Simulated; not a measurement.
**Run report: SiH2Cl2, single-point calculation**

SiH2Cl2, SMILES Cl[SiH2]Cl, computed with NEVPT4/def2-mTZVP, RHF.

The geometry comes from this level: PBE0-D4/def2-TZVP.

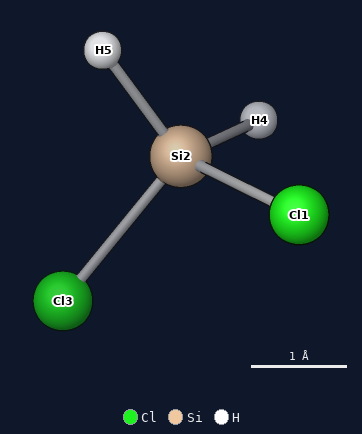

Figure 1. The input geometry (ball-and-stick view, seen at a tilt; atoms are numbered from 1 in the order of the input). Bond lengths as drawn: Cl–Si 2.04 Å and H–Si 1.48 Å.

The input:
```yaml
crystal:
  periodic: [false, false, false]
  atoms:
    - {symbol: Cl, position_ang: [-1.036100, -0.393400, 1.609300]}
    - {symbol: Si, position_ang: [0.136800, -0.071700, -0.028900]}
    - {symbol: Cl, position_ang: [-0.799200, 1.196800, -1.324000]}
    - {symbol: H, position_ang: [0.352000, -1.362200, -0.711200]}
    - {symbol: H, position_ang: [1.396500, 0.556600, 0.413400]}
basis:
  gaussian: {orbitals: def2-mTZVP}
total_charge: 0
correlation:
  method: fic_nevpt4_sd
  active_space: {window: {electrons: 4, orbitals: 5}}
```

Run as:
```bash
dft run molecule.yaml --threads 1 --pin off --max-ram 2610MiB --events-out events.jsonl --progress --plain --runs-dir runs
```

Output:
```
Functional definition: HF
  name "HF"
  exchange = exact_x
  correlation = 0
625 factors; integrals over basis functions are off by at most 8.4e-4 eV
mean field evaluation 1: about -32903.0979 eV, gradient 1.6e1 eV
mean field evaluation 2: about -32903.2554 eV, gradient 1.7e1 eV
mean field evaluation 4: about -32904.2641 eV, gradient 1.6e0 eV
mean field evaluation 8: about -32904.2790 eV, gradient 2.6e-4 eV
mean field -32904.27904361 eV, -1209.2099515311 hartree, gradient 3.9e-6 eV, S^2 0.000000; 0 other end points of the search recorded, 0 dependent functions left out
reference -32904.27904361 eV, -1209.2099515311 hartree; 25, 25 occupied and 47, 47 virtual orbitals, 625 factors
state -32905.13450647 eV, -1209.2413892114 hartree
state -32905.13450647 eV, -1209.2413892114 hartree; corrected -32915.09977659 eV, -1209.6076061337 hartree
Total energy: -32915.09977659 eV, -1209.6076061337 hartree
```

Results in brief:

| quantity | value |
| --- | --- |
| outcome | converged |
| total energy | −1209.607606 hartree |
| SCF energy | −1209.209952 hartree |
| correlation energy | −0.397655 hartree |
| basis functions | 72 |
| SCF solution under orbital rotations | stable |
| hardware | 1 thread of Arm Neoverse V1, 24 GiB of memory available, shared host |
| wall time | 4.8 s |
| peak memory | 0.16 GiB |
